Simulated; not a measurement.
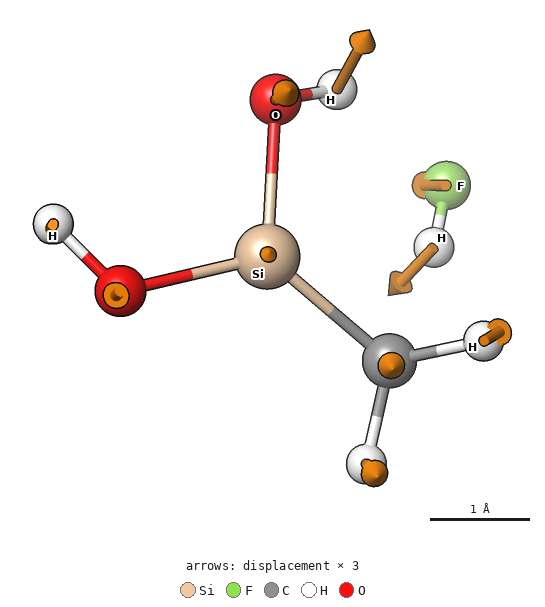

A relaxation of CH₅FO₂Si (started from a transition state, displaced along its imaginary mode). The starting structure is drawn; orange arrows show the displacements, 3 times their true length. The two geometries are superimposed by the best rigid fit.

The picture is a ball-and-stick view, seen at a tilt.

The calculation used an electronic-structure code, RKS PBE0-D4/def2-TZVP. Settings: force threshold 0.005 eV/Å; at most 200 steps.

Question: Describe the change and its energy.

Answer: Over 13 accepted moves (14 points after the start) the energy falls by 1.920 eV. The largest force component goes from 16 to 0.0026 eV/Å. The line search rejected the trial step at point 3 of the run, counted from 0. The largest move after the best rigid fit is that of an H atom, 0.36 Å. By element the largest moves are H 0.36 Å, F 0.28 Å, O 0.26 Å, C 0.17 Å, Si 0.05 Å. Among the contacts that change: F–H 0.765 → 0.966 Å, H–O 0.907 → 0.967 Å, C–H 1.116 → 1.085 Å, O–Si 1.630 → 1.617 Å. Bond angles that change, for instance: Si–C–H 112.4° → 119.3°, Si–O–H 107.3° → 113.1°, C–Si–O 120.9° → 124.9°. Among other motions, groups turn about C–Si by about 20°.

Run time: the PBE0-D4/def2-TZVP run behind this (10 atoms in its input) took 45 s on 4 threads of Arm Neoverse V1. Command: `dft run in.yaml --threads 4 --pin off --events-out ev --progress --plain --max-ram 9574MiB`. The host was shared, and the program was a development build.
